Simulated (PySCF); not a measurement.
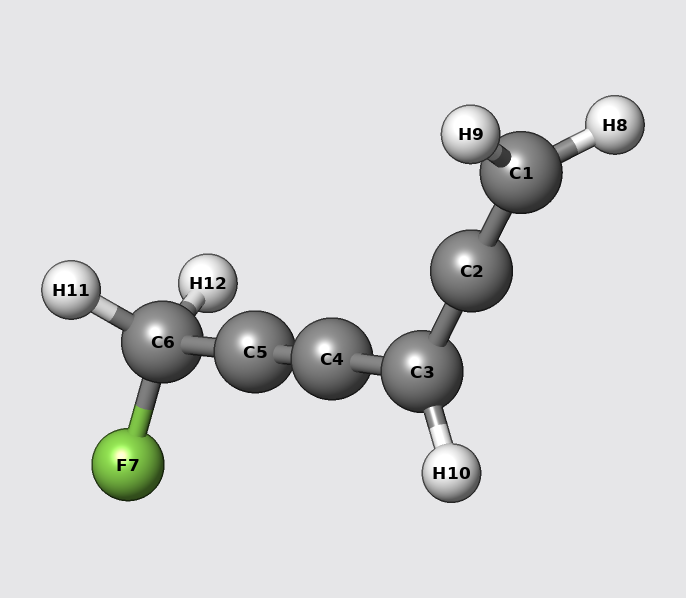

Every bond is drawn as one stick. Computed geometry: PBE0-D3(BJ)/def2-SVP optimisation. No frequency run is at hand to confirm it as a minimum. Method: PBE0/pcSseg-0 (PySCF 2.14.0).

**Which bond has the highest Mayer bond order?**

C4–C5, 3.10, at a length of 1.214 Å.

List the Mayer bond orders of C1–C2, C1–H8, C2–C3, C3–C4, C3–H10, C4–C5, C5–C6, C6–F7, C6–H11 (one bond of each equivalent set).

```json
{"bond": "C1–C2", "Mayer order": "2.01", "length (Å)": "1.304"}
{"bond": "C1–H8", "Mayer order": "0.90", "length (Å)": "1.096"}
{"bond": "C2–C3", "Mayer order": "1.87", "length (Å)": "1.319"}
{"bond": "C3–C4", "Mayer order": "1.01", "length (Å)": "1.423"}
{"bond": "C3–H10", "Mayer order": "0.85", "length (Å)": "1.099"}
{"bond": "C4–C5", "Mayer order": "3.10", "length (Å)": "1.214"}
{"bond": "C5–C6", "Mayer order": "0.87", "length (Å)": "1.457"}
{"bond": "C6–F7", "Mayer order": "0.81", "length (Å)": "1.371"}
{"bond": "C6–H11", "Mayer order": "0.90", "length (Å)": "1.105"}
```

The PBE0/pcSseg-0 NMR shielding run behind this (12 atoms in its input) needed 4.8 s of wall time on one thread of Arm Neoverse V2, with a peak memory of 0.45 GiB. The host was shared, so the time is rough.
